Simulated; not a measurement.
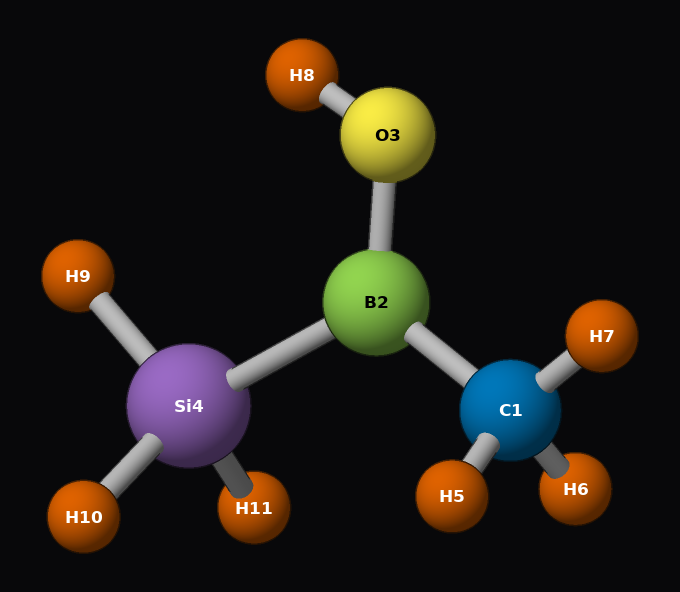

The questions are on Mulliken charges. Computed geometry: PBE0-D4/def2-TZVP optimisation. Method: RKS r2SCAN-D4/def2-TZVPP.

List the Mulliken charges.

```
atom  value (e)
  C1      −0.26
  B2       0.25
  O3      −0.29
 Si4       0.11
  H5       0.07
  H6       0.07
  H7       0.07
  H8       0.22
  H9      −0.09
 H10      −0.07
 H11      −0.07
```

Mulliken values depend strongly on the basis set and can even reverse the polarity of a bond.

Run time: the r2SCAN-D4/def2-TZVPP single point behind this (11 atoms in its input) took 6 s of wall time on 2 threads of Intel Xeon Platinum 8259CL. The host was shared with other jobs. The program was a development build.
